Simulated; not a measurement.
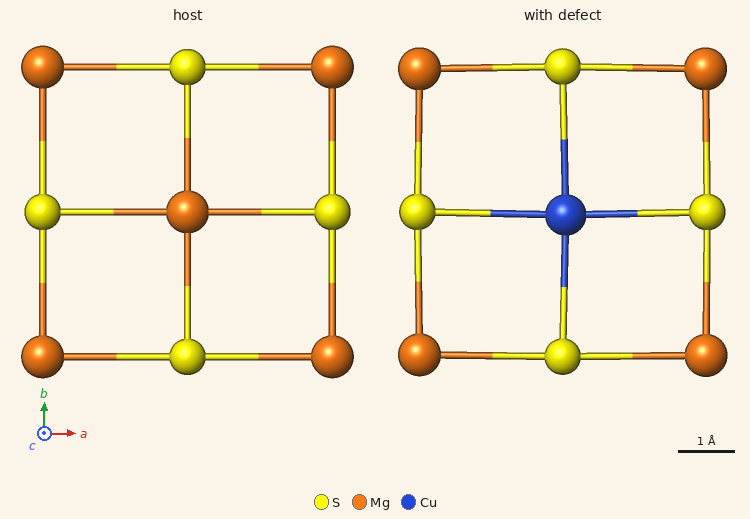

Left: perfect MgS. Right: the same region with one point defect, after relaxing the atoms in a supercell of 64 sites. A ball-and-stick model of the atoms within 4.6 Å of one point, in a slice 3.4 Å thick across the line of sight, seen along the c axis.

Computed with an electronic-structure code, DFT, PBEsol, PAW, plane waves. Set-up: plane-wave cutoff 420 eV; k-point mesh 1 × 1 × 1; mesh shifted by (0.25, 0.25, 0.25); no spin polarisation. Fermi-Dirac smearing of 0.01 eV. A uniform background neutralises the charged cell. The axes drawn are those of the host's conventional cell.

> Which defect is it?

A magnesium atom is replaced by copper.

The charge state of the cell is −1.

> What does the relaxation do around it?

In the host the Mg atom has 6 S at 2.59 Å; the Cu atom ends with 6 S at 2.53 to 2.66 Å. Of the host's atoms, a magnesium atom moves furthest from its site, by 0.05 Å. The Cu atom itself moves 0.10 Å from where it was put.

Limits of the set-up: the cell is charged, on a uniform background, and energies carry no finite-size correction.

Time and hardware: the PBEsol relaxation behind this (64 atoms in its input) took 3.1 s of wall time on one NVIDIA GB200 GPU, with 8 threads of Arm Neoverse V2. The machine was shared with other jobs. The program was a development build.
